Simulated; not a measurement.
# From LDA to G0W0: Ge2MoN4 (MoSi2N4-type monolayer)

How far does one-shot GW move the LDA gap of Ge2MoN4 (MoSi2N4-type monolayer)?

Program: an electronic-structure code. Level of theory: LDA, then G0W0 on it, plane waves, PAW. Results are calculated unless marked as measured.

## 1. Set-up

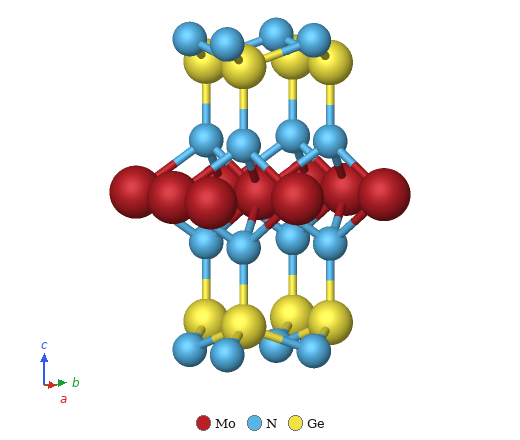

The starting structure, seen from the side, with the c axis up (molybdenum red, nitrogen blue, germanium yellow). 2×2×1 cells are drawn. Bonds to atoms that aren't drawn are left out. Some periodic images of atoms are drawn too.

The cell holds 7 atoms: 1 Mo, 4 N and 2 Ge. Its edges and angles: a = 2.974 Å, b = 2.974 Å, c = 37.700 Å, α = 90.0°, β = 90.0°, γ = 120.0°. Vacuum lies along c.

The structure was relaxed with LDA. The runs that relaxed it are not among those shown. The Coulomb interaction is cut off across the vacuum.

The logs state that the PAW files were generated under PBE.

## 2. The LDA band structure

Levels along a band path and on the mesh show where this functional puts the band edges.

This step: DFT, LDA, plane waves, PAW; PAW set soft_1.

The input, input.yaml:

```yaml
crystal:
  lattice:
    - [2.9743497379, 0.0, 0.0]
    - [-1.4871748689, 2.5758624327, 0.0]
    - [0.0, 0.0, 37.7]
  atoms:
    - { symbol: Mo, position: [0.0, 0.0, 0.5] }
    - { symbol: "N", position: [0.3333333333, 0.6666666667, 0.5317146755] }
    - { symbol: "N", position: [0.3333333333, 0.6666666667, 0.4682853245] }
    - { symbol: Ge, position: [0.3333333333, 0.6666666667, 0.5806690192] }
    - { symbol: Ge, position: [0.3333333333, 0.6666666667, 0.4193309808] }
    - { symbol: "N", position: [0.6666666667, 0.3333333333, 0.5964224723] }
    - { symbol: "N", position: [0.6666666667, 0.3333333333, 0.4035775277] }
  periodic: [true, true, false]
kpoints:
  mp_grid: { grid: [9, 9, 1] }
  band_path:
    path:
      - [0, 0, 0]
      - [0.5, 0, 0]
      - [0.3333333333333, 0.3333333333333, 0]
      - [0, 0, 0]
    npoints: 10
hamiltonian:
  xc: lda
  pseudopotentials: { kind: paw, paw: { folder: soft_1 }, xc_functional: pbe }
scf:
  occupations: { method: fermi_dirac, width: 0.02 }
  n_extra_bands: 6
output:
  eigenvalues: true
  write_density: true
  write_potential: true
  elf: true
  volumetric_format: npy
```

Started as:

```sh
> dft run input.yaml --threads 4 --pin off --max-ram 17510MiB --backend cpu --events-out ev --progress --plain --runs-dir out
```

Numbers of over 12 decimals in the logs are rounded to 6 here.

The log of the run:

```text
scf.n_extra_bands = 6 over 31 filled bands (N_el = 62.0): the run solves 37 bands
Engine: dft, aarch64-unknown-linux-gnu
Pseudopotentials: kind: paw
Pseudopotential: Mo, paw, valence charge 14, recommended cutoff 420 eV (normal), soft_1/Mo.paw
Pseudopotential: N, paw, valence charge 5, recommended cutoff 420 eV (normal), soft_1/N.paw
Pseudopotential: Ge, paw, valence charge 14, recommended cutoff 420 eV (normal), soft_1/Ge.paw
Functional definition: SPW92
  exchange = slater_x
  correlation = pw_c
Crystal: 7 atoms, lattice volume = 288.839 Å³
Basis set: ecut = 420 eV, 5513 PW (Γ)
Bands: 37, of which v1, the nominal top of the filled ones, is band 31 counted from 1 (30 counted from 0)
Symmetry: 12 space group operations
Space group: P-6m2 (ITA 187), of the structure as read, at distance tolerance 6.6e-5 Å
k-points: 12 of 81 (time reversal used)
Non-local potential: Mo, projectors of the file, l = 0: 3, l = 1: 2, l = 2: 2, l = 3: 1
Non-local potential: N, projectors of the file, l = 0: 2, l = 1: 2, l = 2: 1
Non-local potential: Ge, projectors of the file, l = 0: 2, l = 1: 2, l = 2: 3, l = 3: 1
PAW form: soft (Blöchl's): semilocal exchange-correlation on the pseudo side does not see the compensation charge
PAW frozen core: Mo, regenerated for the run's functional, and the local potential with it (the file was generated under x = pbe(κ = 0.804, μ = 0.219515), c = pbe(β = 0.066725))
PAW frozen core: N, regenerated for the run's functional, and the local potential with it (the file was generated under x = pbe(κ = 0.804, μ = 0.219515), c = pbe(β = 0.066725))
PAW frozen core: Ge, regenerated for the run's functional, and the local potential with it (the file was generated under x = pbe(κ = 0.804, μ = 0.219515), c = pbe(β = 0.066725))
PAW one-centre angular grid: Mo, 590 points (default); XC on 64 Gauss nodes
PAW one-centre angular grid: N, 110 points (default); XC on 64 Gauss nodes
PAW one-centre angular grid: Ge, 590 points (default); XC on 64 Gauss nodes
Initial density: superposition of atomic densities (neutral atoms: chi_scale 0, normalization atom)
Initial wavefunctions: pseudopotential atomic-orbital guess
Functional: x = slater, c = lda
SCF iter   1: F=—  HF=-14781.401486 eV  |F-HF|=—  |Δ(HF+E_count)|=         —  Δρ=9.97e-2  dr2=3.37e1  ethr=3.10e-3  ⟨swp⟩=13.2  Hψ=3016  notcnv=0
preconditioner: auto → Resta (q_TF=auto, 2.111 Å⁻¹)  ε∞=1.8  [insulator: Δε(μ)=1.239 eV  Ē_g=18.149 eV  σ=0.020 eV  W_gap=1.00  n_scr=24 (ndim 8)  ℏωp=16.1 eV  f_vac=0.716  D(μ)=0.00/eV (n_scr^D=0)  ε∞_Penn≈1.8  vacuum switching on, ρ_ref=2.4e-2 e/Å³]
SCF iter   2: F=—  HF=-14775.522619 eV  |F-HF|=—  |Δ(HF+E_count)|=    5.88e0  Δρ=6.89e-2  dr2=2.15e1  ethr=3.10e-3  ⟨swp⟩=5.7  Hψ=1529  notcnv=0  defer=23
preconditioner: auto → LDOS  [insulator: Δε(μ)=0.187 eV  Ē_g=16.779 eV  σ=0.020 eV  W_gap=0.83  n_scr=24 (ndim 8)  ℏωp=16.1 eV  f_vac=0.721  D(μ)=1.03/eV (n_scr^D=8)  ε∞_Penn≈1.9  β→1.0]
SCF iter   3: F=—  HF=-14772.586532 eV  |F-HF|=—  |Δ(HF+E_count)|=    2.94e0  Δρ=1.57e-2  dr2=7.32e-1  ethr=3.10e-3  ⟨swp⟩=4.8  Hψ=1260  notcnv=0  defer=17
SCF iter   4: F=—  HF=-14772.573494 eV  |F-HF|=—  |Δ(HF+E_count)|=   1.30e-2  Δρ=1.20e-2  dr2=8.74e-1  ethr=1.18e-3  ⟨swp⟩=4.7  Hψ=1152  notcnv=0  defer=17
SCF iter   5: F=—  HF=-14772.446066 eV  |F-HF|=—  |Δ(HF+E_count)|=   1.27e-1  Δρ=4.82e-3  dr2=2.36e-1  ethr=1.18e-3  ⟨swp⟩=4.8  Hψ=916  notcnv=0  defer=18
SCF iter   6: F=—  HF=-14772.411682 eV  |F-HF|=—  |Δ(HF+E_count)|=   3.44e-2  Δρ=1.75e-3  dr2=3.29e-2  ethr=3.81e-4  ⟨swp⟩=3.8  Hψ=785  notcnv=0  defer=19
SCF iter   7: F=—  HF=-14772.407780 eV  |F-HF|=—  |Δ(HF+E_count)|=   3.90e-3  Δρ=4.73e-4  dr2=6.63e-4  ethr=5.30e-5  ⟨swp⟩=4.8  Hψ=940  notcnv=0  defer=19
SCF iter   8: F=—  HF=-14772.408015 eV  |F-HF|=—  |Δ(HF+E_count)|=   2.34e-4  Δρ=1.79e-4  dr2=1.05e-4  ethr=1.07e-6  ⟨swp⟩=3.6  Hψ=1091  notcnv=0  defer=19
SCF iter   9: F=—  HF=-14772.408004 eV  |F-HF|=—  |Δ(HF+E_count)|=   1.07e-5  Δρ=8.36e-5  dr2=2.84e-5  ethr=1.70e-7  ⟨swp⟩=3.8  Hψ=1102  notcnv=0  defer=19
SCF iter  10: F=—  HF=-14772.408143 eV  |F-HF|=—  |Δ(HF+E_count)|=   1.39e-4  Δρ=2.03e-5  dr2=1.89e-6  ethr=4.59e-8  ⟨swp⟩=2.8  Hψ=893  notcnv=0  defer=19
SCF iter  11: F=-14772.408143 eV  HF=-14772.408143 eV  |F-HF|=3.61e-8  |Δ(HF+E_count)|=   1.08e-7  Δρ=4.99e-6  dr2=7.16e-8  ethr=1.61e-10  ⟨swp⟩=16.8  Hψ=2888  notcnv=0
SCF 1 converged in 11 iterations: F = -14772.408143 eV  dr2 = 7.16e-8
  greatest PAW one-centre occupation: 0.999 electrons in one spin orbital (limit 2), on the Ge atom at site 4 (counted from 0), in its partial waves of l = 2
NSCF: frozen V_eff on 31 k-points
WARN: The output density's exchange-correlation potential varies sharply where the density is thin. Do not read a vacuum level from v_tot or v_xc, or from such a field of the output density. On a cell that repeats whose density bears no net charge and no dipole along the vacuum's axis use v_es (v_loc + v_h of the components); under efield.dipole_correction with no amplitude use v_es + v_field, which holds any externa [...]
SCF converged after 11 iterations
Free energy (F): -14772.408143 eV
Harris-Foulkes:  -14772.408143 eV  (|F-HF|=3.61e-8)
Internal energy: -14772.408143 eV  (E = F + TS)
E sigma→0 (E₀):  -14772.408143 eV
Fermi energy:    -5.206498 eV
--- Per-component energies (eV) ---
  E_band       = -1456.204482
  E_kinetic    = 1126.408261
  E_local      = -297718.050107  (includes V_loc(G=0)·N_el)
  E_nonlocal   = 750.889148
  E_hartree    = 147945.856631
  E_xc         = -552.337600
  E_vxc        = -649.525221  (∫ρ·V_xc dr)
  E_paw        = -7455.474978  (= ΣΔE_a)
  E_vpaw       = -857.659868  (= ΣTr[D̂ρ^β])
  E_aug_tail   = 0.003548  (compensation charges beyond the density's cutoff)
  E_ewald      = 141125.687310
  E_core_change = 4.609645  (= ΣΔE_core)
  E_smearing   = -0.000000  (= −TS)
  E_closure    = 0.000000  (closes the sum)
  Σ components = -14772.408143   (vs F -14772.408143, Δ=0.00e0)
--- Band table (eV; the first three rows and the last of 12) ---
  k-point 0: bands = [... 27 lower, -8.5023, -8.5023, -7.7114, -5.7120, -3.3876, -3.3225, -2.9656, -2.9656, ... 2 higher]
  k-point 1: bands = [... 27 lower, -8.8115, -8.7065, -7.5370, -5.8225, -3.6103, -3.2837, -2.9674, -2.6342, ... 2 higher]
  k-point 2: bands = [... 27 lower, -9.1534, -9.0869, -7.7108, -6.5961, -3.4042, -3.1203, -3.0142, -1.9072, ... 2 higher]
  k-point 11: bands = [... 27 lower, -8.6922, -8.3733, -8.1519, -6.4251, -4.6876, -2.3215, -1.5596, -0.9734, ... 2 higher]
```

Wall time 19 s (4 threads of Arm Neoverse N1, shared host); peak memory 0.68 GiB; 74 s of CPU time.

This step gave:

```yaml
filled_bands: 31
gap: 1.010 eV
valence_top_at: k = (0.050, 0.000, 0.000)
conduction_bottom_at: K
least_direct_gap: 1.738 eV
cell_height: 37.70 Å
thickness_between_outer_atoms: 7.270 Å
ionisation_potential_top_face: 5.697 eV
electron_affinity_top_face: 4.687 eV
```

Over mesh and path the gap is 1.010 eV, from k = (0.050, 0.000, 0.000) to k = (0.333, 0.333, 0.000). The least direct gap found is 1.738 eV, at k = (0.333, 0.333, 0.000). On the 9×9×1 mesh alone the same run gives 1.024 eV, so that mesh misses an edge of LDA: 1.024 − 1.010 = +0.014 eV. The program's warnings for this run: xc potential rough in thin density.

Electronic bands along the path, in eV, zero at the top of the highest nominally filled band:

```csv
point,band 28,band 29,band 30,band 31,band 32,band 33,band 34,band 35
Γ,-2.81,-2.81,-2.01,-0.01,2.31,2.37,2.73,2.73
M,-2.93,-2.38,-2.05,-1.12,2.33,2.53,2.58,2.95
K,-2.99,-2.68,-2.45,-0.73,1.01,3.38,4.14,4.72
Γ,-2.81,-2.81,-2.01,-0.01,2.31,2.37,2.73,2.73
```

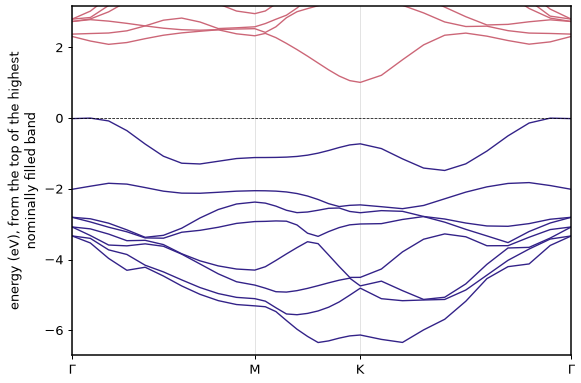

Electronic bands along the path; lines of filled and empty bands in two colours.

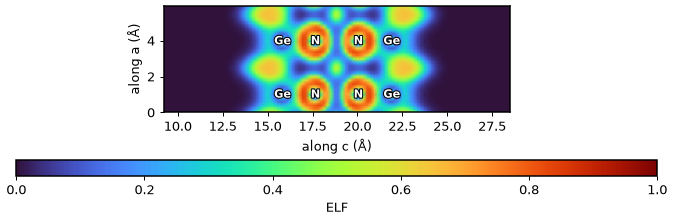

ELF in the ca plane at fractional y = 0.667, with atoms of N and Ge within 0.2 Å of it. It is the smooth field of the valence electrons, not physical close to the nuclei. The far vacuum is left out of the map.

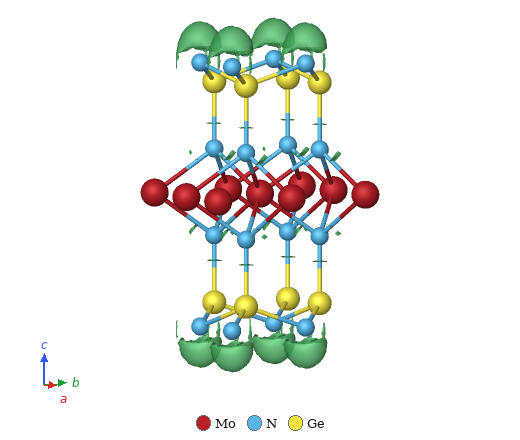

Surface of ELF = 0.83. 2×2×1 cells are drawn. Bonds to atoms that aren't drawn are left out.

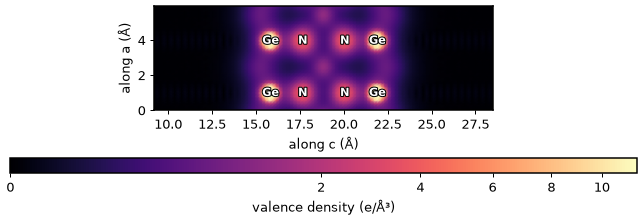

Valence density in the ca plane at fractional y = 0.667, with atoms of N and Ge within 0.2 Å of it. It is the smooth field of the valence electrons, not physical close to the nuclei. The colour scale is stretched toward low values. The far vacuum is left out of the map.

## 3. G0W0 on the 6×6×1 mesh

G0W0 replaces the xc potential by a self-energy built once from the orbitals of the start. Levels are corrected in the window of bands that the input names, at points of the mesh.

This step: G0W0 on LDA, plane waves, PAW; PAW set soft_1.

input.yaml, the sections that differ from step 2:

```yaml
kpoints:
  mp_grid: { grid: [6, 6, 1] }
scf:
  occupations: { method: fixed }
  convergence: { dr2_threshold: 1.0e-10 }
gw:
  n_empty_bands: 343
  ecut_chi: 65.0
  qp_bands: [v2, c2]
  qp_kpoints: band_edges
  screening: { model: contour_deformation }
# crystal, hamiltonian: as in step 2
# output: removed
```

The log of the run:

```text
[...]
Crystal: 7 atoms, lattice volume = 288.839 Å³
Basis set: ecut = 420 eV, 5513 PW (Γ)
Bands: 38, of which v1, the nominal top of the filled ones, is band 31 counted from 1 (30 counted from 0)
Symmetry: 12 space group operations
[...]
k-points: 7 of 36 (time reversal used)
[...]
SCF iter   1: F=—  HF=-14781.402690 eV  |F-HF|=—  |Δ(HF+E_count)|=         —  Δρ=9.99e-2  dr2=3.38e1  ethr=3.10e-3  ⟨swp⟩=7.1  Hψ=1374  notcnv=0  defer=32
[...]
SCF iter  14: F=-14772.405742 eV  HF=-14772.405742 eV  |F-HF|=5.46e-11  |Δ(HF+E_count)|=  1.82e-10  Δρ=1.14e-7  dr2=3.92e-11  ethr=1.00e-12  ⟨swp⟩=21.3  Hψ=1385  notcnv=0
SCF 1 converged in 14 iterations: F = -14772.405742 eV  dr2 = 3.92e-11
[...]
NSCF: frozen V_eff on 7 k-points
G₀W₀ screening: q 1/7
[... further progress lines ...]
SCF converged after 14 iterations
Free energy (F): -14772.405742 eV
[...]
Internal energy: -14772.405742 eV  (E = F + TS)
E sigma→0 (E₀):  -14772.405742 eV
Fermi energy:    -5.717444 eV
[...]
--- Band table (eV; the first three rows and the last of 7) ---
  k-point 0: bands = [... 27 lower, -8.5054, -8.5054, -7.7135, -5.7174, -3.3894, -3.3231, -2.9721, -2.9721, ... 3 higher]
  k-point 1: bands = [... 27 lower, -8.9657, -8.9347, -7.5948, -6.1804, -3.5281, -3.1949, -3.0458, -2.2966, ... 3 higher]
  k-point 2: bands = [... 27 lower, -8.8914, -8.6200, -7.8289, -7.0097, -3.2603, -3.2141, -2.9301, -2.0709, ... 3 higher]
  k-point 6: bands = [... 27 lower, -8.6975, -8.3736, -8.1527, -6.4291, -4.6961, -2.3247, -1.5658, -0.9788, ... 3 higher]
--- G₀W₀: contour deformation, 7 samples at zero and on the imaginary axis and 2 off it, 36 q-points, 343 empty bands' worth ---
  eigenvalues of the whole cell's RPA ε∞ on this k-mesh (on a slab, of 1 + 4πα/V) = 1.2126, 3.5791, 3.5791; static W/v taken at q = 0 is 0.453069
  gw.qp_kpoints: band_edges: 6 of 7 stored k-points solved, in 1 pass; an edge of the gap read off the rows below is read off those points alone
    valence top: of the k-points left out ik 4 came nearest to being solved in a further pass, in band 31 (counted from 1, as in the quasiparticle table): it holds the edge there only if its correction is more favourable than any solved in that band by at least 1.280 eV; those differ by 0.232 eV
    conduction bottom: of the k-points left out ik 4 came nearest to being solved in a further pass, in band 32 (counted from 1, as in the quasiparticle table): it holds the edge there only if its correction is more favourable than any solved in that band by at least 1.270 eV; those differ by 0.239 eV
    ik  band        ε_KS         Σx   Σc(E_QP)       V_xc       Z   E_QP_lin       E_QP  E_QP is
     0    30     -7.7135   -21.3736     3.2039   -18.0931  0.7529    -7.7900    -7.7900  root
     0    31     -5.7174   -20.1943     0.7230   -19.9092  0.7503    -5.2825    -5.2795  root
     0    32     -3.3894   -12.9103    -3.9061   -18.0437  0.7672    -2.1053    -2.1622  root
     0    33     -3.3231   -12.3810    -4.0419   -17.7138  0.7746    -1.9650    -2.0322  root
     1    30     -7.5948   -21.9496     3.2973   -18.6341  0.7453    -7.6130    -7.6129  root
     1    31     -6.1804   -20.8403     1.3005   -19.8725  0.7417    -5.8499    -5.8478  root
     1    32     -3.5281   -13.7565    -3.9548   -18.8734  0.7558    -2.3149    -2.3661  root
     1    33     -3.1949   -13.8599    -4.6566   -19.7115  0.7524    -1.9421    -1.9999  root
     2    30     -7.8289   -21.8273     3.5065   -18.2067  0.7385    -7.9434    -7.9430  root
     2    31     -7.0097   -20.1803     1.5603   -18.8530  0.7354    -6.7780    -6.7767  root
     2    32     -3.2603   -15.1646    -4.2156   -20.5400  0.7392    -2.0387    -2.1005  root
     2    33     -3.2141   -16.2245    -4.5388   -21.9682  0.7321    -1.9445    -2.0092  root
     3    30     -7.7526   -21.7986     3.6608   -17.9664  0.7380    -7.9249    -7.9241  root
     3    31     -6.8183   -20.0094     1.5179   -18.6970  0.7431    -6.6139    -6.6128  root
     3    32     -3.3715   -10.3264    -4.3186   -15.6330  0.7817    -2.3479    -2.3835  root
     3    33     -3.1722   -16.9191    -4.8737   -23.0257  0.7278    -1.8684    -1.9394  root
     5    30     -7.9483   -21.8628     3.6560   -18.0444  0.7368    -8.1113    -8.1106  root
     5    31     -6.9367   -20.5628     1.3757   -19.5069  0.7375    -6.6189    -6.6169  root
     5    32     -3.7466   -16.9133    -3.9642   -22.0514  0.7314    -2.5178    -2.5727  root
     5    33     -2.6814   -16.1807    -4.9557   -22.3492  0.7245    -1.3930    -1.4687  root
     6    30     -8.1527   -21.3876     3.6389   -17.4428  0.7316    -8.4600    -8.4586  root
     6    31     -6.4291   -20.6598     0.8650   -20.2328  0.7449    -5.9944    -5.9912  root
     6    32     -4.6961   -17.0088    -3.1973   -21.3226  0.7395    -3.5444    -3.5797  root
     6    33     -2.3247   -15.6733    -5.0862   -21.9760  0.7262    -1.0280    -1.1083  root
```

Run time: 5.8 min. Hardware: 4 threads; peak memory 3.1 GiB; 22 min of CPU time.

This step gave:

| Property | Result |
| --- | --- |
| bands summed | 374 |
| plane waves in the screening matrix | 283 |
| q-points in the mesh | 36 |
| G0W0 gap over the corrected points | 1.700 eV |
| k of the valence top | 0, 0, 0 |
| k of the conduction bottom | 0.3333, 0.3333, 0 |
| starting gap on the mesh | 1.021 eV |
| Z at the valence top | 0.7503 |
| Z at the conduction bottom | 0.7395 |
| least direct G0W0 gap over the corrected points | 2.412 eV |

Over 6 of 7 irreducible mesh points the G0W0 gap is 1.700 eV, from k = Γ to k = (0.333, 0.333, 0.000). The LDA gap of this run on the mesh is 1.021 eV. The two states that bound the G0W0 gap lie that far apart at the start, so the correction of the gap is 1.700 − 1.021 = +0.679 eV. The start of this run differs from the step before in mesh (9×9×1 and 6×6×1). The program's warnings for this run: metallic iterate.

Labels follow the order of the start: v1 is the top filled band, c1 the lowest empty one; levels that stay degenerate share a row, the window can cut a multiplet, doubted levels are not marked in this list, bands outside the window were not corrected, and the list may be a part of the corrected levels. The levels before and after the correction (eV, zero at the valence-band top of each column):

```csv
,conduction bottom,valence top
Kohn-Sham,1.02,0.00
G0W0,1.70,0.00
```

```csv
,level,occupation,energy (eV)
Kohn-Sham,Γ v2,2,-1.996
Kohn-Sham,Γ v1,2,0.000
Kohn-Sham,Γ c1,0,2.328
Kohn-Sham,Γ c2,0,2.394
Kohn-Sham,(0.333 0.333 0) v2,2,-2.435
Kohn-Sham,(0.333 0.333 0) v1,2,-0.712
Kohn-Sham,(0.333 0.333 0) c1,0,1.021
Kohn-Sham,(0.333 0.333 0) c2,0,3.393
G0W0,Γ v2,2,-2.511
G0W0,Γ v1,2,0.000
G0W0,Γ c1,0,3.117
G0W0,Γ c2,0,3.247
G0W0,(0.333 0.333 0) v2,2,-3.179
G0W0,(0.333 0.333 0) v1,2,-0.712
G0W0,(0.333 0.333 0) c1,0,1.700
G0W0,(0.333 0.333 0) c2,0,4.171
```

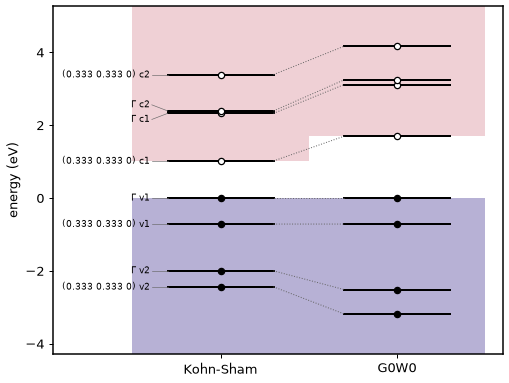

Levels before and after the correction. Shaded: valence and conduction bands. Filled marks are occupied levels, open marks empty ones.

The parts of the quasiparticle energy for the two states that bound the G0W0 gap, in eV on the run's own scale (QP = start + Σx + Σc − Vxc, with Σc at the quasiparticle energy):

```csv
edge,k,band,start,Σx,Σc,Vxc,Z,QP
valence top,Γ,31,−5.717,−20.194,0.723,−19.909,0.750,−5.279
conduction bottom,"(0.333, 0.333, 0.000)",32,−4.696,−17.009,−3.197,−21.323,0.740,−3.580
```

(Continued in part 2 of 2.)

[Paths, hosts, dates, memory and timing lines, banners, echoed tables and standing remarks are left out of the program output.]

[Logs are printed without paths, hosts, clocks, repeated set-up lines and the standing remarks that a program may print on its own settings, such as how far it seeks lower states.]

[Runs of the session that timed out or met a known fault of the program may be left out.]

[Cells called generated may have been cut or substituted from an entry of the Crystallography Open Database or the Materials Project.]

[Hosts, paths, dates, database ids (printed as entryN), source tags and the programs' standing remarks are cut or masked in the printed files.]
